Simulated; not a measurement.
# CsGa3: one candidate structure

Where does CsGa3 go from the start given, Cu3Pd type (P4/mmm, No. 123)?

Computed with an electronic-structure code (DFT PBE, scalar-relativistic, plane waves, PAW, unless a step's input says otherwise).

## (1) Starting point

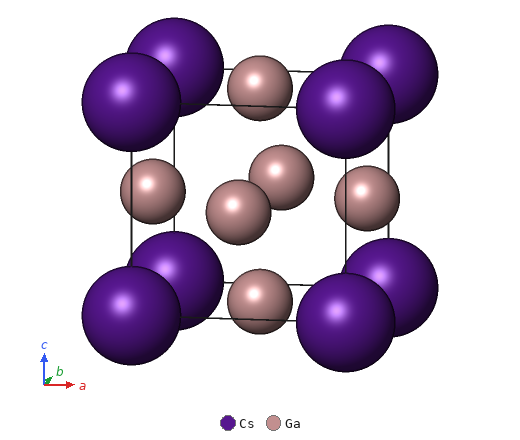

The starting structure, seen slightly off an axis (caesium purple, gallium pink). Atoms on the faces are drawn again on the opposite ones.

Coordinates:

```cif
data_structure
_symmetry_space_group_name_H-M 'P4/mmm'
_symmetry_Int_Tables_number 123
_cell_length_a 4.7419
_cell_length_b 4.7419
_cell_length_c 4.6932
_cell_angle_alpha 90.000
_cell_angle_beta 90.000
_cell_angle_gamma 90.000
_cell_volume 105.53
loop_
_atom_site_label
_atom_site_type_symbol
_atom_site_symmetry_multiplicity
_atom_site_Wyckoff_symbol
_atom_site_fract_x
_atom_site_fract_y
_atom_site_fract_z
_atom_site_occupancy
Cs1 Cs 1 a 0.00000 0.00000 0.00000 1
Ga1 Ga 2 e 0.00000 0.50000 0.50000 1
Ga2 Ga 1 c 0.50000 0.50000 0.00000 1
```

## (2) A first look at the start

The input, input.yaml:

```yaml
crystal:
  lattice:
    - [4.7419324907, 0.0, 0.0]
    - [0.0, 4.7419324907, 0.0]
    - [0.0, 0.0, 4.6931920431]
  atoms:
    - { symbol: Cs, position: [0.0, 0.0, 0.0] }
    - { symbol: Ga, position: [0.0, 0.5, 0.5] }
    - { symbol: Ga, position: [0.5, 0.0, 0.5] }
    - { symbol: Ga, position: [0.5, 0.5, 0.0] }
basis:
  ecutwfc: 420
kpoints:
  mp_grid: { grid: [4, 4, 4] }
hamiltonian:
  xc: pbe
scf:
  occupations: { method: gaussian, width: 0.1 }
  lower_state_search: "off"
output:
  forces: true
  stress: true
  eigenvalues: true
```

The run is started by

```
dft run input.yaml --threads 1 --pin off --max-ram 2560MiB --backend cpu --events-out ev --progress --plain --runs-dir out
```

What it wrote, cut to the lines that bear on the results:

```text
[...]
SCF converged after 8 iterations
Free energy (F): -17017.892183 eV
[...]
E sigma→0 (E₀):  -17017.882196 eV
Entropy (-TS):   -0.019974 eV (-4.994 meV/atom)
Fermi energy:    7.982633 eV
[...]
--- Forces (eV/Å), atoms counted from 1 ---
  atom   1  Cs     0.00000000     0.00000000     0.00000000
  atom   2  Ga     0.00000000    -0.00000000     0.00000000
  atom   3  Ga    -0.00000000     0.00000000     0.00000000
  atom   4  Ga     0.00000000     0.00000000     0.00000000
[...]
--- Stress (GPa, compression-positive) ---
        2.801689       0.000000       0.000000
        0.000000       2.801689       0.000000
        0.000000       0.000000       3.082222
  P = ⅓ Tr σ = 2.8952 GPa (28.952 kbar)
--- Band table (eV; the first three rows and the last of 18) ---
[...]
```

Run time: 4.3 s. Hardware: 1 thread of Arm Neoverse V1, shared host; peak memory 0.36 GiB.

From the probe: pressure 2.9 GPa, largest force 0.00 eV/Å, gap on this mesh none (metal). By this gap the next run takes a mesh of 10×10×10.

(Part 1 of 3 ends here.)
